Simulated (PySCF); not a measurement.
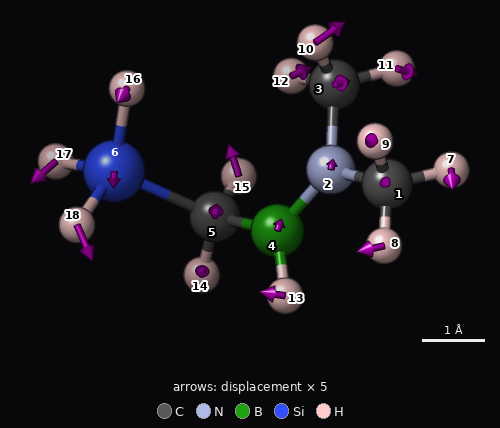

This is a relaxation of C₃H₁₂BNSi. The starting structure is drawn; purple arrows show the displacements, 5 times their true length. The two geometries are superimposed by the best rigid fit.

The picture is a ball-and-stick view, seen at a tilt.

The start comes from GFN2-xTB. Its atoms were then displaced at random by about 0.01 Å.

These are results of PySCF, PBE0-D3(BJ)/def2-SVP geometry optimisation, gas phase, not measurements. 

### Atoms of which element are displaced furthest, and by how much?

Hydrogen: up to 0.13 Å, against 0.08 Å for carbon.

### Describe the change and its energy.

Over 7 geometry steps the energy falls by 0.148 eV. The largest moves after the best rigid fit, 0.13 Å, are those of H10 and H18. Largest moves by element: H 0.13 Å, C 0.08 Å, Si 0.06 Å, B 0.04 Å, N 0.04 Å. Some distances before and after: C1–H8 1.056 → 1.097 Å, Si6–H18 1.459 → 1.496 Å, B4–H13 1.183 → 1.214 Å, B4–C5 1.543 → 1.573 Å. Bond angles that change, for instance: H14–C5–H15 104.5° → 107.8°, C5–B4–H13 122.4° → 119.4°, N2–B4–H13 113.2° → 116.1°.

Timing: the PBE0-D3(BJ)/def2-SVP geometry optimisation behind this (18 atoms in its input) needed 1.8 min of wall time on one thread of Arm Neoverse N1, with a peak memory of 0.6 GiB. The host was shared with other jobs.
